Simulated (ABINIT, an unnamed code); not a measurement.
## MoS2: heat capacity C_V against temperature, fitted and tested on a withheld row

System: MoS2, 1 Mo and 2 S in the cell. Cell as run: a = 3.121, b = 3.121, c = 16.100 Å, angles 90.0, 90.0, 120.0°, 3 atoms. From the study “MoS2 (P-6m2): phonons by linear response”.

Method: DFT LDA, scalar-relativistic, plane waves, PseudoDojo norm-conserving pseudopotentials (ABINIT 10.8.3). Settings shared by all rows: cutoff 36 Ha, 9×9×1 k-mesh, nonlocal form spherical harmonics, fixed occupations, 3×3×1 q-mesh, DOS mesh 17×17×1. These are harmonic frequencies at zero temperature: anharmonic shifts and linewidths and thermal expansion are left out. A run in a second program is left out, since it treats the direction across the vacuum otherwise.

Harmonic thermodynamic functions per atom, summed over the density of states scaled to three modes an atom; melting is ignored.

Results; the value marked ? is withheld:

```csv
temperature (K),heat capacity C_V (J/mol-atom/K)
0,0.00
50,2.42
100,7.94
200,16.95
300,20.76
400,22.44
500,23.29
600,23.78
700,24.08
800,24.28
900,24.42
1000,?
```

Choose a law, fit it, and give the withheld heat capacity C_V (temperature = 1000 K).

**Law.** At high temperature the harmonic heat capacity approaches 3R as C_V = 3R (1 − Θ²/20T² + b/T⁴), a parabola in 1/T², with Θ the second-moment Debye temperature. Only rows above 0.85 × 3R are used. In symbols, C_V = c0 + c1 w + c2 w², w = 10⁴/T², with heat capacity C_V in J/mol-atom/K.

**Fit.** Least squares on 6 rows gives c0 = 24.9527, c1 = -43.9346 and c2 = 59.685.

| temperature (K) | w | computed | fit | computed − fit |
| --- | --- | --- | --- | --- |
| 400 | 0.0625 | 22.44 | 22.440 | 0.000 |
| 500 | 0.04 | 23.29 | 23.291 | -0.001 |
| 600 | 0.027778 | 23.78 | 23.778 | 0.002 |
| 700 | 0.020408 | 24.08 | 24.081 | -0.001 |
| 800 | 0.015625 | 24.28 | 24.281 | -0.001 |
| 900 | 0.012346 | 24.42 | 24.419 | 0.001 |

The intercept, 24.95, stands against 3R = 24.94 J/(mol K). From the linear term, Θ = √(−20 × 10⁴ c1 / c0) = 593 K.

**Prediction.** At temperature = 1000 K, w = 0.01, so the law predicts 24.519 J/mol-atom/K. The computed value is 24.51 J/mol-atom/K, 0.009 below the prediction (under 0.1 % of it). The row lies beyond the fitted rows, so this is an extrapolation.

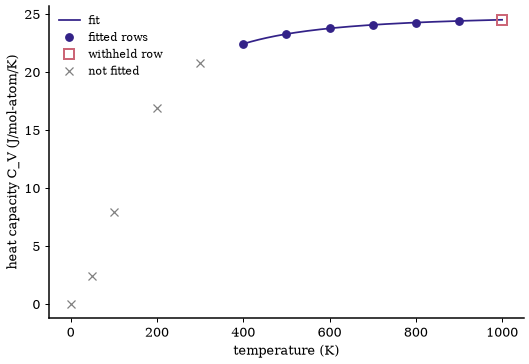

The rows, the fitted law and the withheld row.

Measured cost of this study's runs, whether or not they are used above (ABINIT, LDA, MoS2, 3 atoms, k-mesh 9×9×1, cutoff 36 Ha), on shared hosts:

| run | q-mesh | hardware | wall time |
| --- | --- | --- | --- |
| single point | – | 8 MPI ranks of Arm Neoverse V1 | 25 s |
| phonons by linear response | 3×3×1 | 8 MPI ranks of Arm Neoverse V1 | 14 min |
| phonon density of states | 3×3×1 | 1 thread of Arm Neoverse V1 | 0.52 s |

Each time is that of one step. Some steps read the files of earlier runs, which need not all be listed here.

[Host names and launcher messages were left out of these logs when they were recorded.]

[Logs are printed without paths, hosts, clocks, repeated set-up lines and the standing remarks that a program may print on its own settings, such as how far it seeks lower states.]

[Hosts, paths, dates, database ids (printed as entryN), source tags and the programs' standing remarks are cut or masked in the printed files.]
